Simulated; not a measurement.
# Which axis? Three views of LaBi

LaBi (space group P4/mmm, No. 123), a = 4.224 Å and c = 3.463 Å. This is the relaxed structure, by PBEsol.

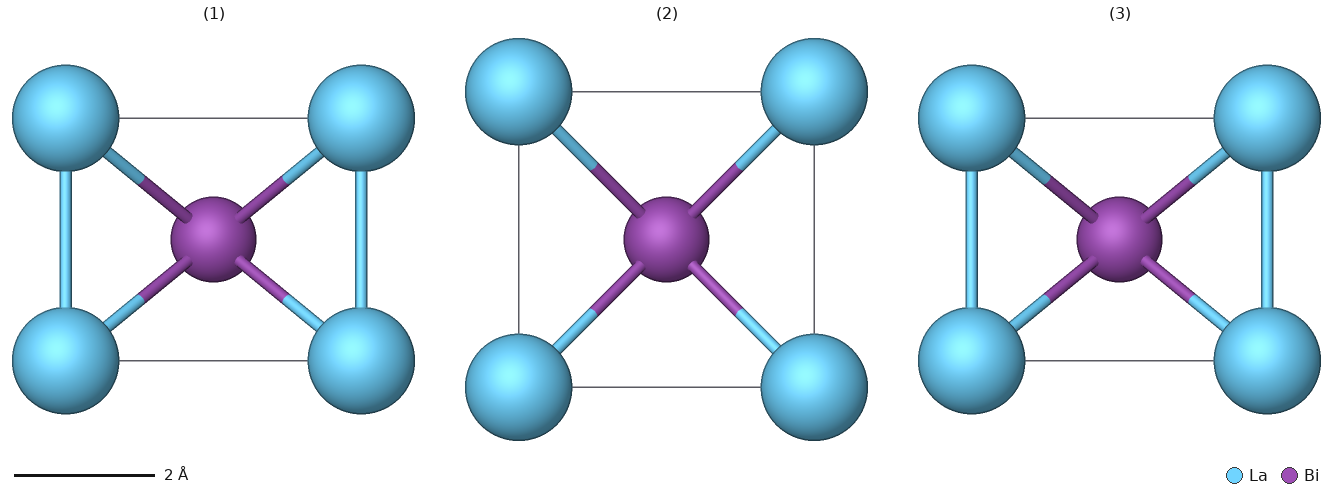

**Which panel looks down c?** Panel (2). Down c the outline of a tetragonal cell is a square, 4.22 Å on a side. The other two show rectangles of 4.22 by 3.46 Å.

Atoms that lie behind one another merge in such a view: the 9 balls drawn show at 5 places down a, 5 places down b and 5 places down c.

The structure was constructed for the calculation and doesn't come from an experiment.

Run time: 5.7 s on 4 threads of Arm Neoverse V2, shared host (cell relaxation, PBEsol, LaBi, 2 atoms, k-mesh 10×10×10, cutoff 420 eV).
